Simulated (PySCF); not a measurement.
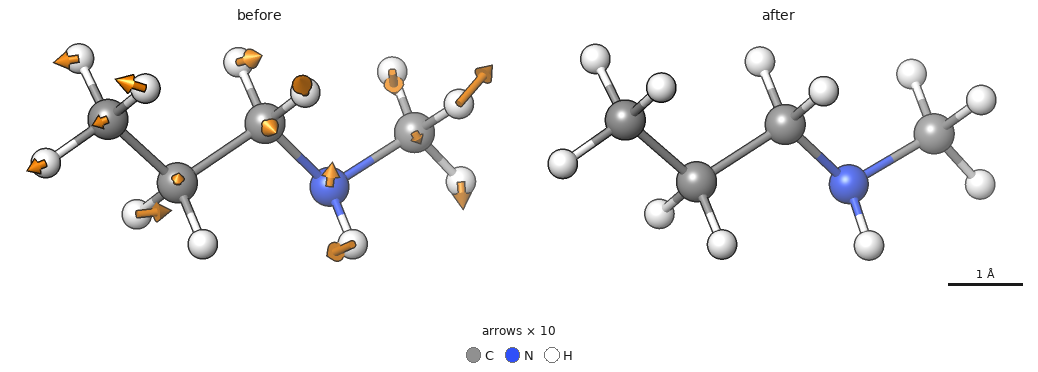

The structure of C4H11N before (left) and after (right) a relaxation, at one scale. The orange arrows give the displacements, magnified 10 times.

A ball-and-stick model, seen at a tilt.

The start comes from MMFF94s.

Computed with PBE0-D3(BJ)/def2-SVP geometry optimisation, gas phase (PySCF). 

> Summarise the run.

After 7 geometry steps the energy has fallen by 0.076 eV. Largest force component: 1.7 eV/Å at the start, 0.019 eV/Å at the end. An H atom moves most after the best rigid fit: 0.086 Å. By element the largest moves are H 0.086 Å, C 0.038 Å, N 0.035 Å. Some distances before and after: C–N 1.463 → 1.442 Å, C–H 1.097 → 1.117 Å, C–C 1.529 → 1.520 Å. Among the angles between lasting bonds that change: C–N–C 111.1° → 114.4°, N–C–H 111.5° → 114.7°, N–C–H 110.3° → 113.1°.

Time and hardware: the PBE0-D3(BJ)/def2-SVP geometry optimisation behind this (16 atoms in its input) took 64 s (wall time) on one thread (processor not recorded).
